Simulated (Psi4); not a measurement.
**CH5BClN (SMILES CNBCl) at TPSSh/6-311+G(d,p) (density fitting, sweep point 1)**

Wanted: a single-point energy of CH5BClN. Input form: a Python script.

Program for the calculation: Psi4 1.11.

## 1. The system as given

The species is CH5BClN (9 atoms), typed as a singlet with charge 0. As SMILES, `CNBCl`. The shape is that of a PBE0-D4/def2-TZVP optimisation.

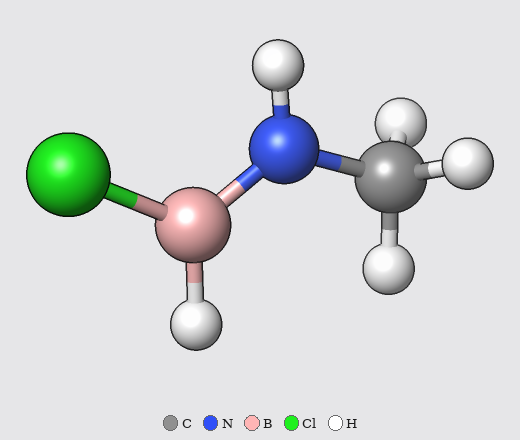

Viewed from a chosen angle; carbon grey, nitrogen blue, boron pink, chlorine green, hydrogen white.

## 2. A single-point energy at TPSSh/6-311+G(d,p) (density fitting, sweep point 1)

Contents of calc.py:

```python
import psi4

psi4.set_memory('1600 MB')
psi4.set_num_threads(1)
psi4.core.set_output_file('psi4.out', False)

geom = psi4.geometry("""
0 1
C      0.510100     0.482100    -0.973400
N     -0.407900    -0.226000    -0.111700
B     -0.261100    -0.415200     1.248200
Cl    -1.495300    -1.314500     2.144800
H      0.907000    -0.170400    -1.756500
H      0.027900     1.338900    -1.452800
H      1.346700     0.849900    -0.380000
H     -1.220500    -0.605500    -0.573900
H      0.681600     0.014200     1.838200
symmetry c1
""")

psi4.set_options(dict(basis='6-311+G**', scf_type='df', guess='sad'))

E = psi4.energy("tpssh", molecule=geom)
print(f'total energy {E:.8f} hartree = {E * 27.211386:.5f} eV')
```

Started as:

```bash
$ python calc.py
```

psi4.out:

```text
=> Loading Basis Set <=

    Name: 6-311+G**
    Role: ORBITAL
    Keyword: BASIS

         ---------------------------------------------------------
                                   SCF
                              RKS Reference
                        1 Threads,   1525 MiB Core
         ---------------------------------------------------------

  ==> Geometry <==

    Molecular point group: c1
    Full point group: C1

    Geometry (in Angstrom), charge = 0, multiplicity = 1:

[... 89 lines left out ...]
    Weights Tolerance      =       1.00E-15
[... 57 lines left out ...]
   @DF-RKS iter   1:  -580.62527820352477   -1.22983e-01   7.67349e-03 ADIIS/DIIS
[... 2 lines left out ...]
   @DF-RKS iter   4:  -581.06345580900552   -2.08926e-02   8.96502e-04 ADIIS/DIIS
[... 2 lines left out ...]
   @DF-RKS iter   7:  -581.06950566208729   -1.48017e-05   8.12692e-06 DIIS
[... 2 lines left out ...]
  Energy and wave function converged.
[... 38 lines left out ...]
    Nuclear Repulsion Energy =            139.5267325476566782
[... 2 lines left out ...]
    DFT Exchange-Correlation Energy =     -42.1160555720256227
[... 2 lines left out ...]
    Total Energy =                       -581.0695061922709783
[... 1 line left out ...]
Computation Completed

Properties will be evaluated at   0.000000,   0.000000,   0.000000 [a0]

Properties computed using the SCF density matrix

 Multipole Moments:

 ------------------------------------------------------------------------------------
     Multipole            Electronic (a.u.)      Nuclear  (a.u.)        Total (a.u.)
 ------------------------------------------------------------------------------------

 L = 1.  Multiply by 2.5417464519 to convert [e a0] to [Debye]
 Dipole X            :         -4.8793996            5.1900071            0.3106074
 Dipole Y            :         -4.2347814            4.6367727            0.4019913
 Dipole Z            :          6.9115050           -8.0071236           -1.0956186
 Magnitude           :                                                    1.2076647

 ------------------------------------------------------------------------------------

	total time  =         30 seconds =       0.50 minutes
```

The script printed:

```text
total energy -581.06950619 hartree = -15811.70663 eV
```

Run time: 32 s. Hardware: 1 thread of Intel Xeon Platinum 8375C at 2.90GHz (Ice Lake), shared host; peak memory 0.99 GiB.

## 3. Results

At TPSSh/6-311+G** (density fitting, sweep point 1):

| quantity | value |
| --- | --- |
| total energy | -581.06951 Eh |
| dipole moment | 3.07 D |
| HOMO energy | -7.12 eV |
| LUMO energy | -0.26 eV |
| HOMO–LUMO gap | 6.86 eV |
